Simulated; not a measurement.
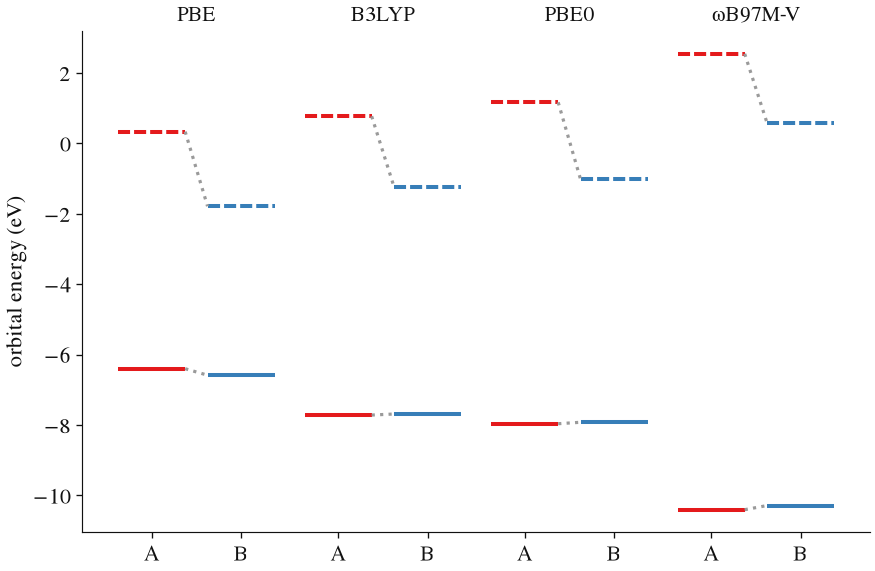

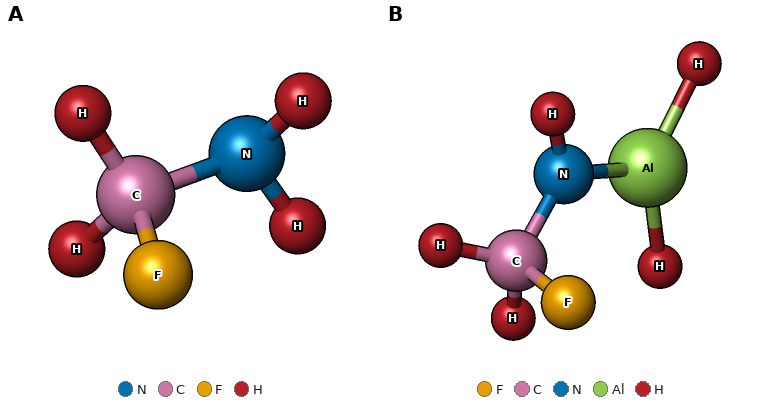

One change: A, CH₄FN (SMILES NCF), becomes B, CH₅AlFN (SMILES FC[NH][AlH2]). H on N is replaced by AlH₂. HOMO (solid) and LUMO (dashed) computed in def2-TZVPP at PBE0-D4/def2-TZVP geometries, both minima by their frequencies, gas phase. Empty levels above zero depend strongly on the basis.

What does the change do to HOMO and LUMO?

Answer. PBE: the HOMO falls by 0.18 eV, the LUMO falls by 2.12 eV, and the separation goes from 6.73 to 4.80 eV. B3LYP: the HOMO rises by 0.03 eV, the LUMO falls by 2.01 eV, and the separation goes from 8.49 to 6.45 eV. PBE0: the HOMO rises by 0.04 eV, the LUMO falls by 2.19 eV, and the separation goes from 9.13 to 6.90 eV. ωB97M-V: the HOMO rises by 0.12 eV, the LUMO falls by 1.97 eV, and the separation goes from 12.95 to 10.86 eV.

Do the functionals agree on the effect?

Answer. Not on every direction; the HOMO shift lies between −0.18 and 0.12 eV and the LUMO shift between −2.19 and −1.97 eV, while the separations themselves differ by up to 6.2 eV between functionals.

Known limits of this run: one conformer of each flexible molecule.
